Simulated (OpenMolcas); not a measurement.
**PH3 (phosphine) at CCSD/def2-SVP**

What is the energy difference between two shapes of PH3 (phosphine) at CCSD/def2-SVP? 

The calculation is run with OpenMolcas 26.06.

8 further runs of the same task are left out: 1 that didn't finish, 7 set aside as unsound or not needed.

### Step 1. The molecule

PH3 has 4 atoms, charge 0, and is taken as a singlet. SMILES: `P`. Geometry: relaxed at PBE0-D4/def2-TZVP.

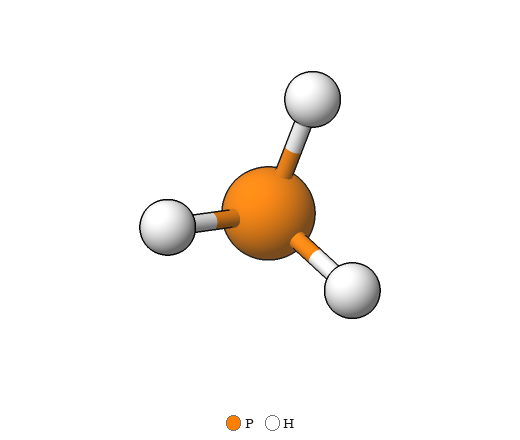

Viewed from a chosen angle; phosphorus orange, hydrogen white.

### Step 2. A single-point energy at CCSD/def2-SVP

File mol.inp:

```
* H3P CCSD

&gateway
 coord
 4
 angstrom
 P        0.346000      -0.326500      -0.332800
 H        0.630900      -0.034000       1.027000
 H       -1.005500      -0.663000      -0.057200
 H        0.028700       1.023500      -0.636900
 basis = def2-SVP
 group = NoSym

&seward

&scf
 prorbitals = 1

&rasscf
 fileorb = $Project.ScfOrb
 spin = 1
 nactel = 0 0 0
 inactive = 9
 ras2 = 0
 outorbitals = Canonical
 orblisting = Nothing

&motra
 jobiph
 frozen = 5

&ccsdt
 ccsd
 iterations = 50
 extrapolation = 5 4
```

Run with:

```sh
$ export MOLCAS_MEM=1860
$ pymolcas mol.inp > mol.log
```

The log of the run:

```text
--- Start Module: gateway ---
[...]
--- Stop Module: gateway /rc=_RC_ALL_IS_WELL_ ---
[...]
      Basis functions           33
[...]
       Convergence after   9 Iterations
[...]
::    Total SCF energy                               -342.3635043036
[...]
      Total spin, S                                     0.0000000000
[...]
      Number of active orbitals                  0
[...]
      Spin quantum number                      0.0
[...]
      Active orbitals                            0
[...]
      Number of CSFs                             1
[...]
      Number of root(s) required                 1
[...]
      Convergence after  4 iterations
[...]
      Natural orbitals and occupation numbers for root  1
      ************************************************************************************************************************
      *                                                    Final results                                                     *
      ************************************************************************************************************************
[...]
::    RASSCF root number  1 Total energy:   -342.36350430
[...]
      Total electronic charge=   18.000000
      Total            charge=   -0.000000
[...]
      Dipole Moment (debye):
      Origin of the operator (angstrom)=    0.3050   -0.2878   -0.2933
                   X= -4.6644E-01               Y=  4.4029E-01               Z=  4.4848E-01           Total=  7.8265E-01
      Quadrupole Moment (debye*angstrom):
[...]
--- Start Module: motra ---
[...]
      *** WARNING: Default frozen orbitals is overwritten by user input.
      *** Default values:   5
[...]
--- Stop Module: motra /rc=_RC_ALL_IS_WELL_ ---
--- Start Module: ccsdt ---
[...]
      Convergence after                     9  Iterations
      Total energy (diff) :    -342.52490752      -0.00000005
[...]
--- Stop Module: ccsdt /rc=_RC_ALL_IS_WELL_ ---
[...]
```

Wall time 2.4 s (1 thread of Arm Neoverse V1, shared host); peak memory 0.37 GiB.

### Step 3. The distorted shape

File mol.input:

```
* H3P CCSD

&GATEWAY
 Coord
 4
 angstrom
 P        0.277723      -0.301538      -0.352475
 H        0.652139      -0.064613       0.959044
 H       -0.971589      -0.694826      -0.015104
 H        0.071290       0.937193      -0.570775
 Basis=def2-SVP
 Group=NoSym

&SEWARD

&SCF
 PrOrbitals=1

&RASSCF
 FileOrb=$Project.ScfOrb
 Spin=1
 Nactel=0 0 0
 Inactive=9
 Ras2=0
 OutOrbitals=Canonical
 OrbListing=Nothing

&MOTRA
 JobIph
 Frozen=5

&CCSDT
 CCSD
 Iterations=50
 Extrapolation=5 4
```

Run with:

```sh
$ export MOLCAS_MEM=1860
$ pymolcas mol.input > mol.log
```

The log of the run:

```text
--- Start Module: gateway ---
[...]
--- Stop Module: gateway /rc=_RC_ALL_IS_WELL_ ---
[...]
      Basis functions           33
[...]
       Convergence after   9 Iterations
[...]
::    Total SCF energy                               -342.3505598352
[...]
      Total spin, S                                     0.0000000000
[...]
      Number of active orbitals                  0
[...]
      Spin quantum number                      0.0
[...]
      Active orbitals                            0
[...]
      Number of CSFs                             1
[...]
      Number of root(s) required                 1
[...]
      Convergence after  4 iterations
[...]
      Natural orbitals and occupation numbers for root  1
      ************************************************************************************************************************
      *                                                    Final results                                                     *
      ************************************************************************************************************************
[...]
::    RASSCF root number  1 Total energy:   -342.35055984
[...]
      Total electronic charge=   18.000000
      Total            charge=   -0.000000
[...]
      Dipole Moment (debye):
      Origin of the operator (angstrom)=    0.2457   -0.2695   -0.3101
                   X= -6.1547E-01               Y=  6.0874E-01               Z=  4.7820E-01           Total=  9.8896E-01
      Quadrupole Moment (debye*angstrom):
[...]
--- Start Module: motra ---
[...]
      *** WARNING: Default frozen orbitals is overwritten by user input.
      *** Default values:   5
[...]
--- Stop Module: motra /rc=_RC_ALL_IS_WELL_ ---
--- Start Module: ccsdt ---
[...]
      Convergence after                    11  Iterations
      Total energy (diff) :    -342.51039669       0.00000005
[...]
--- Stop Module: ccsdt /rc=_RC_ALL_IS_WELL_ ---
[...]
```

Wall time 2.4 s (1 thread of Arm Neoverse V1, shared host); peak memory 0.37 GiB.

### Step 4. Results

Level: CCSD/def2-SVP, 5 core orbitals frozen.

```
                                                    quantity          value
                                   first shape: total energy  -342.52491 Eh
             first shape: dipole moment (mean-field density)         0.78 D
            first shape: HOMO energy (Hartree–Fock orbitals)      -10.55 eV
            first shape: LUMO energy (Hartree–Fock orbitals)        4.88 eV
          first shape: HOMO–LUMO gap (Hartree–Fock orbitals)       15.43 eV
    first shape: correlation energy (5 core orbitals frozen)     -161.4 mEh
                               distorted shape: total energy  -342.51040 Eh
         distorted shape: dipole moment (mean-field density)         0.99 D
        distorted shape: HOMO energy (Hartree–Fock orbitals)      -10.31 eV
        distorted shape: LUMO energy (Hartree–Fock orbitals)        5.08 eV
      distorted shape: HOMO–LUMO gap (Hartree–Fock orbitals)       15.39 eV
distorted shape: correlation energy (5 core orbitals frozen)     -159.8 mEh
                      energy change with the atoms displaced       0.395 eV
```

With the atoms displaced the energy rises by 0.39 eV (9.1 kcal/mol). The first shape isn't relaxed at this level, so the change isn't measured from a minimum. Mulliken charges (first shape) of the mean-field density run from -0.04 on H2 to +0.13 on P1; they depend strongly on the basis.
